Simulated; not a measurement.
Geometry relaxation, with input and output: GeH3OF

The run: geometry relaxation of GeH3OF. Method and program: RKS revPBE-D4/def2-SVP.

The input holds or restrains some coordinates. It belongs to a series of runs on one base structure; here: pulled along the bonds that form and break, towards end B. Figures and captions count atoms from 1; the log counts them from 0 in places.

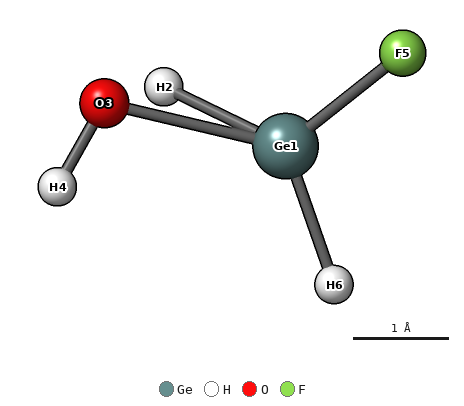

Fig. 1: The structure as given in the input (ball-and-stick view, seen on its broad side; atoms are numbered from 1 in the order of the input). Sticks mark near contacts. Bond lengths as drawn: F–Ge 1.68 Å, Ge–H 1.55 to 1.75 Å, Ge–O 1.97 Å and H–O 1.01 Å.

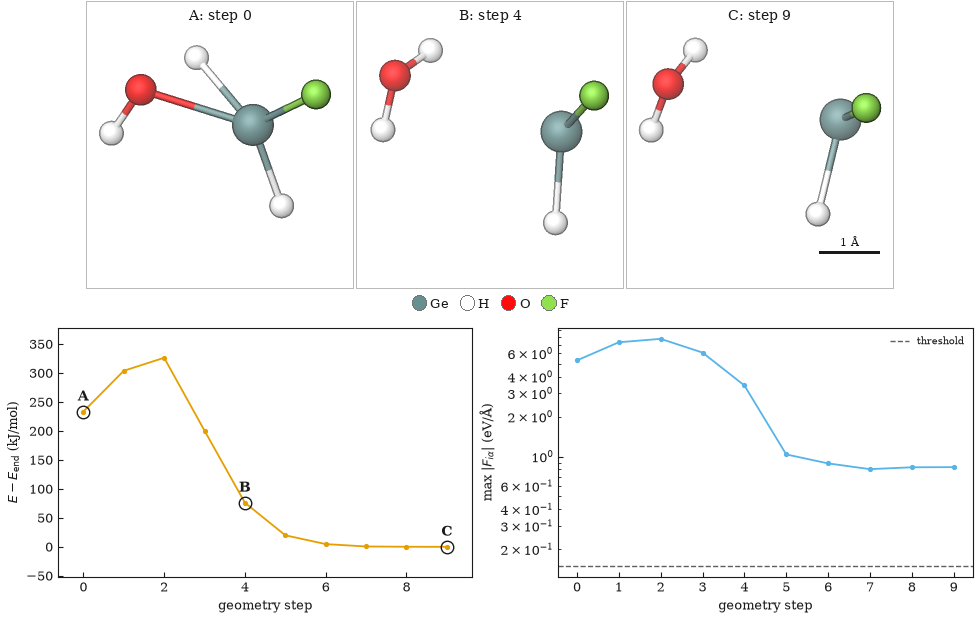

Fig. 2: Frames of the restrained relaxation (ball-and-stick view, seen at a tilt) above the curves, on which the letters mark them (the first geometry is step 0 here and step 1 in the log).

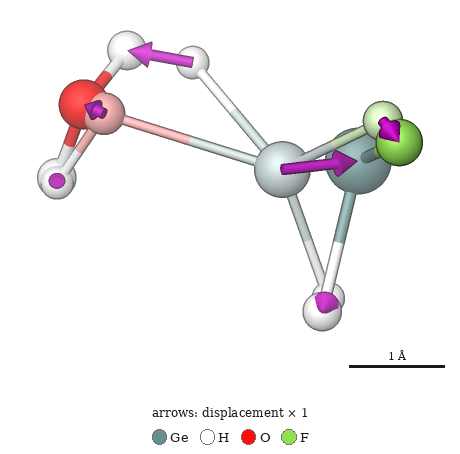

Fig. 3: Start (faint) and end (solid) with the displacements as pink arrows, at true length (ball-and-stick view, seen at a tilt). The two geometries are laid on each other by the best rigid fit. The atom that moves furthest after the best rigid fit is Ge1 (0.87 Å). By element the largest moves are Ge 0.87 Å, H 0.71 Å, F 0.35 Å, O 0.27 Å. Among the contacts that change: Ge1–H2 1.750 → 2.757 Å, Ge1–O3 1.970 → 2.952 Å, H2–O3 1.380 → 0.991 Å, Ge1–F5 1.679 → 1.785 Å. New bonds form: H2–O3 (1.38 → 0.99 Å). Bonds break: Ge1–H2 (1.75 → 2.76 Å), Ge1–O3 (1.97 → 2.95 Å). Among the angles that change: F5–Ge1–H6 109.5° → 95.9°. After 9 geometry steps the energy has fallen by 233.4 kJ/mol. The largest force component goes from 5.3 to 0.83 eV/Å. (Atoms are counted from 1 in the order of the input.)

These pictures come from the run below.

Input:
```yaml
crystal:
  periodic: [false, false, false]
  atoms:
    - { symbol: Ge, position_ang: [0.0, 0.0, 0.0] }
    - { symbol: H, position_ang: [0.9237, 0.0, 1.4863] }
    - { symbol: O, position_ang: [1.9022, 0.0, 0.5126] }
    - { symbol: H, position_ang: [2.2186, -0.9521, 0.3959] }
    - { symbol: F, position_ang: [-0.7913, 1.3709, -0.5594] }
    - { symbol: H, position_ang: [-0.73, -1.2648, -0.5162] }
basis:
  gaussian: { orbitals: def2-SVP }
hamiltonian:
  xc: revpbe
  dispersion: d4
relax:
  f_tol: 0.15
  max_steps: 25
  restrain:
    - { distance: [1, 2], at: 1.01, k: 30.0 }
    - { distance: [0, 1], at: 2.75, k: 30.0 }
    - { distance: [0, 2], at: 2.97, k: 30.0 }
```

Launched with:
```bash
dft run input.yaml --threads 1 --pin off --max-ram 2048MiB --backend cpu --events-out ev --progress --plain --runs-dir out
```

Log:
```
The last accepted step is kept in [file] (removed where the run ends without a failure and the disk answers)
Engine: dft, aarch64-unknown-linux-gnu
Functional definition: revPBE
  parameter kappa = 1.245
  parameter beta = 0.06672455060314922
  exchange = pbe_x(kappa = kappa, mu = beta*pi^2/3)
  correlation = pbe_c(beta = beta)
816 factors; their error is unknown
mean field evaluation 1: about -61304.5942 eV, gradient 6.5e1 eV
mean field evaluation 2: about -61227.0035 eV, gradient 1.8e2 eV
mean field evaluation 4: about -61310.9424 eV, gradient 2.3e1 eV
mean field evaluation 8: about -61311.9358 eV, gradient 1.2e-1 eV
mean field evaluation 16: about -61311.8837 eV, gradient 2.2e-4 eV
mean field -61311.88368225 eV, -2253.1701666355 hartree, gradient 9.7e-6 eV, S^2 0.000000; 0 other end points of the search recorded, 0 dependent functions left out
the calculation of the forces begins
reference -61311.88372042 eV, -2253.1701680379 hartree; 26, 26 occupied and 49, 49 virtual orbitals, 816 factors
relax step   1: F+E_penalty+E_count = -61312.11848416 eV  Δ(F+E_penalty+E_count) = +0.000e0 eV  max|allowed force component| = 5.313e0 eV/Å  E_restraint = 32.05807425 eV  max|allowed force component, restraints' pulls added| = 4.490e1 eV/Å  Δτ_max = 0.0000 Å  (28 SCF iters, accepted)
  distance H 1 - O 2 = 1.3804 Å
  distance Ge 0 - H 1 = 1.7499 Å
  distance Ge 0 - O 2 = 1.9701 Å
these checks for a lower state are left out or cut short: starts, cluster_reference, orbital_swaps, neighbouring_geometries, increment
816 factors; their error is unknown
mean field -61311.12647919 eV, -2253.1423399361 hartree, gradient 1.9e-5 eV, S^2 0.000000; 0 other end points of the search recorded, 0 dependent functions left out
[... from here on the field's lines of each further geometry are left out, up to the last ...]
relax step   2: F+E_penalty+E_count = -61311.38846786 eV  Δ(F+E_penalty+E_count) = +7.300e-1 eV  max|allowed force component| = 7.281e0 eV/Å  E_restraint = 16.81484316 eV  max|allowed force component, restraints' pulls added| = 3.053e1 eV/Å  Δτ_max = 0.1964 Å  (35 SCF iters, accepted)
relax step   3: F+E_penalty+E_count = -61311.15496513 eV  Δ(F+E_penalty+E_count) = +2.335e-1 eV  max|allowed force component| = 7.729e0 eV/Å  E_restraint = 6.06644291 eV  max|allowed force component, restraints' pulls added| = 1.706e1 eV/Å  Δτ_max = 0.1949 Å  (37 SCF iters, accepted)
relax step   4: F+E_penalty+E_count = -61312.45994780 eV  Δ(F+E_penalty+E_count) = -1.305e0 eV  max|allowed force component| = 6.090e0 eV/Å  E_restraint = 0.84608989 eV  max|allowed force component, restraints' pulls added| = 6.638e0 eV/Å  Δτ_max = 0.1948 Å  (33 SCF iters, accepted)
relax step   5: F+E_penalty+E_count = -61313.74895865 eV  Δ(F+E_penalty+E_count) = -1.289e0 eV  max|allowed force component| = 3.440e0 eV/Å  E_restraint = 0.03485369 eV  max|allowed force component, restraints' pulls added| = 2.628e0 eV/Å  Δτ_max = 0.1944 Å  (34 SCF iters, accepted)
relax step   6: F+E_penalty+E_count = -61314.33150581 eV  Δ(F+E_penalty+E_count) = -5.825e-1 eV  max|allowed force component| = 1.038e0 eV/Å  E_restraint = 0.00520523 eV  max|allowed force component, restraints' pulls added| = 1.410e0 eV/Å  Δτ_max = 0.1946 Å  (32 SCF iters, accepted)
relax step   7: F+E_penalty+E_count = -61314.48875895 eV  Δ(F+E_penalty+E_count) = -1.573e-1 eV  max|allowed force component| = 8.878e-1 eV/Å  E_restraint = 0.02006909 eV  max|allowed force component, restraints' pulls added| = 1.276e0 eV/Å  Δτ_max = 0.1916 Å  (32 SCF iters, accepted)
relax step   8: F+E_penalty+E_count = -61314.53154461 eV  Δ(F+E_penalty+E_count) = -4.279e-2 eV  max|allowed force component| = 8.034e-1 eV/Å  E_restraint = 0.00990904 eV  max|allowed force component, restraints' pulls added| = 2.188e-1 eV/Å  Δτ_max = 0.2000 Å  (29 SCF iters, accepted)
relax step   9: F+E_penalty+E_count = -61314.53672303 eV  Δ(F+E_penalty+E_count) = -5.178e-3 eV  max|allowed force component| = 8.298e-1 eV/Å  E_restraint = 0.01044279 eV  max|allowed force component, restraints' pulls added| = 1.959e-1 eV/Å  Δτ_max = 0.0613 Å  (27 SCF iters, accepted)
the calculation of the forces begins
reference -61314.32820490 eV, -2253.2600011858 hartree; 26, 26 occupied and 49, 49 virtual orbitals, 816 factors
relax step  10: F+E_penalty+E_count = -61314.53786176 eV  Δ(F+E_penalty+E_count) = -1.139e-3 eV  max|allowed force component| = 8.317e-1 eV/Å  E_restraint = 0.01075559 eV  max|allowed force component, restraints' pulls added| = 1.386e-1 eV/Å  Δτ_max = 0.0216 Å  (25 SCF iters, accepted)
  distance H 1 - O 2 = 0.9913 Å
  distance Ge 0 - H 1 = 2.7568 Å
  distance Ge 0 - O 2 = 2.9521 Å
816 factors; their error is unknown
mean field evaluation 96: about -61314.3282 eV, gradient 2.3e-3 eV
mean field -61314.32816764 eV, -2253.2599998166 hartree, gradient 7.9e-5 eV, S^2 0.000000; 1 other end points of the search recorded, 0 dependent functions left out
the calculation of the forces begins
reference -61314.32820490 eV, -2253.2600011858 hartree; 26, 26 occupied and 49, 49 virtual orbitals, 816 factors
Total energy: -61314.53789902 eV, -2253.2677073024 hartree
Atom 0 at    -0.823169    -0.003969     0.245442 Å, force     0.375025    -0.002225     0.006787 eV/Å
Atom 1 at     1.594882    -0.000147     1.569487 Å, force     0.456549    -0.064167    -0.388750 eV/Å
Atom 2 at     2.091330    -0.048024     0.712754 Å, force    -0.831743     0.173692     0.376601 eV/Å
Atom 3 at     2.202518    -1.008086     0.578877 Å, force    -0.005150    -0.107738     0.016677 eV/Å
Atom 4 at    -0.941617     1.365703    -0.892637 Å, force    -0.008090     0.023727    -0.007282 eV/Å
Atom 5 at    -0.600744    -1.151477    -0.894723 Å, force     0.013409    -0.023288    -0.004032 eV/Å
Dipole moment:     0.153740    -0.533019     0.504372 e Å
```

Trajectory as extended XYZ (Å, eV, eV/Å), 10 frames, from step=1 to step=10:
```
6
Properties=species:S:1:pos:R:3:forces:R:3 step=1 energy=-61312.11848
Ge    0.0000    0.0000    0.0000   -0.0940  -1.9537   5.3132
H     0.9237    0.0000    1.4863   -1.7970   0.1193  -0.1279
O     1.9022    0.0000    0.5126    2.4303  -1.1162  -1.8988
H     2.2186   -0.9521    0.3959    0.0866   0.9044   0.0600
F    -0.7913    1.3709   -0.5594   -0.8958   2.4702  -2.0394
H    -0.7300   -1.2648   -0.5162    0.2699  -0.4239  -1.3070
6
Properties=species:S:1:pos:R:3:forces:R:3 step=2 energy=-61311.38847
Ge   -0.1688   -0.0201   -0.0984    2.3738  -1.3741   7.2814
H     1.0413    0.0005    1.5577    0.2235  -0.2240  -2.1626
O     1.9778   -0.0037    0.5821    0.0285  -0.3694  -0.0753
H     2.2238   -0.9520    0.3962    0.1026   0.3359   0.4760
F    -0.8128    1.4079   -0.5851   -1.7962   3.9215  -2.9131
H    -0.7381   -1.2787   -0.5333   -0.9322  -2.2898  -2.6064
6
Properties=species:S:1:pos:R:3:forces:R:3 step=3 energy=-61311.15497
Ge   -0.3507   -0.0349   -0.1669    3.2159  -0.6791   7.7286
H     1.1945   -0.0014    1.5808    2.1495  -0.5150  -3.3523
O     2.0473   -0.0016    0.6874   -1.1642  -0.3149   1.6648
H     2.2224   -0.9490    0.4053   -0.3013   0.6418   0.9189
F    -0.8344    1.4530   -0.6187   -2.1378   4.7177  -3.3918
H    -0.7559   -1.3121   -0.5687   -1.7621  -3.8504  -3.5682
6
Properties=species:S:1:pos:R:3:forces:R:3 step=4 energy=-61312.45995
Ge   -0.5223   -0.0662   -0.1625    1.6752   2.3985   6.0898
H     1.3889   -0.0132    1.5742    1.5531  -0.5307  -2.1277
O     2.1098   -0.0023    0.8089   -0.8013  -0.6610   0.7427
H     2.2097   -0.9330    0.4306   -0.4144   1.0852   1.1161
F    -0.8750    1.5495   -0.6894   -0.7897   1.1109  -2.2153
H    -0.7878   -1.3808   -0.6426   -1.2229  -3.4028  -3.6056
6
Properties=species:S:1:pos:R:3:forces:R:3 step=5 energy=-61313.74896
Ge   -0.6609   -0.0276   -0.0317    0.3888   0.2265   3.4397
H     1.5174   -0.0275    1.5887    0.1507  -0.3408  -0.2816
O     2.1564   -0.0030    0.8405   -0.1202  -0.1396  -0.5007
H     2.1985   -0.9159    0.4650   -0.1430   0.3849   0.5989
F    -0.8842    1.5548   -0.7740   -0.1817   0.1780  -1.4755
H    -0.8041   -1.4269   -0.7693   -0.0948  -0.3090  -1.7809
6
Properties=species:S:1:pos:R:3:forces:R:3 step=6 energy=-61314.33151
Ge   -0.7488   -0.0128    0.1412    0.1281   0.2794   0.4829
H     1.5754   -0.0475    1.6241    0.7396  -0.0982  -0.8562
O     2.1615    0.0043    0.8103   -1.0377   0.0205   0.5363
H     2.2043   -0.9191    0.4880   -0.0006  -0.0070   0.2148
F    -0.8821    1.4849   -0.8712    0.0590  -0.8126  -0.1020
H    -0.7871   -1.3558   -0.8732    0.1116   0.6178  -0.2757
6
Properties=species:S:1:pos:R:3:forces:R:3 step=7 energy=-61314.48876
Ge   -0.8006    0.0042    0.2335    0.2252   0.2138  -0.5204
H     1.6096   -0.0599    1.6294    0.7064  -0.0053  -0.8723
O     2.1242   -0.0105    0.7680   -0.8690  -0.8878   0.5657
H     2.3073   -0.9715    0.5661   -0.2006   0.8673   0.2533
F    -0.9481    1.3659   -0.9463    0.0534  -0.3138   0.3566
H    -0.7692   -1.1741   -0.9315    0.0846   0.1258   0.2172
6
Properties=species:S:1:pos:R:3:forces:R:3 step=8 energy=-61314.53154
Ge   -0.8438    0.0203    0.2425    0.4153  -0.1140   0.0509
H     1.5841   -0.0101    1.5548    0.4980  -0.1109  -0.4310
O     2.0743   -0.0742    0.6945   -0.8034   0.2408   0.4194
H     2.2731   -1.0265    0.6155   -0.0778  -0.0799   0.0366
F    -0.9844    1.3755   -0.9051   -0.0061   0.0917  -0.0650
H    -0.5800   -1.1309   -0.8831   -0.0261  -0.0277  -0.0108
6
Properties=species:S:1:pos:R:3:forces:R:3 step=9 energy=-61314.53672
Ge   -0.8148    0.0026    0.2373    0.3459  -0.0070   0.0738
H     1.5967   -0.0080    1.5744    0.4578  -0.0650  -0.4014
O     2.0977   -0.0502    0.7198   -0.8298   0.2287   0.3782
H     2.2229   -1.0074    0.5859   -0.0046  -0.1591   0.0144
F    -0.9592    1.3692   -0.9003    0.0034   0.0287  -0.0316
H    -0.6200   -1.1522   -0.8979    0.0272  -0.0264  -0.0335
6
Properties=species:S:1:pos:R:3:forces:R:3 step=10 energy=-61314.53786
Ge   -0.8232   -0.0040    0.2454    0.3750  -0.0022   0.0068
H     1.5949   -0.0001    1.5695    0.4565  -0.0642  -0.3887
O     2.0913   -0.0480    0.7128   -0.8317   0.1737   0.3766
H     2.2025   -1.0081    0.5789   -0.0052  -0.1077   0.0167
F    -0.9416    1.3657   -0.8926   -0.0081   0.0237  -0.0073
H    -0.6007   -1.1515   -0.8947    0.0134  -0.0233  -0.0040
```

Summary:

```json
{"quantity": "outcome", "value": "converged under the restraints of the input"}
{"quantity": "total energy", "value": "−61314.5379 eV"}
{"quantity": "mean-field energy", "value": "−61314.3282 eV"}
{"quantity": "largest force (length of the vector) at the end, held atoms and coordinates included", "value": "0.929 eV/Å"}
{"quantity": "hardware", "value": "1 thread of Arm Neoverse V2, 24 GiB of memory available, shared host"}
{"quantity": "wall time", "value": "15 s"}
{"quantity": "peak memory", "value": "0.14 GiB"}
```
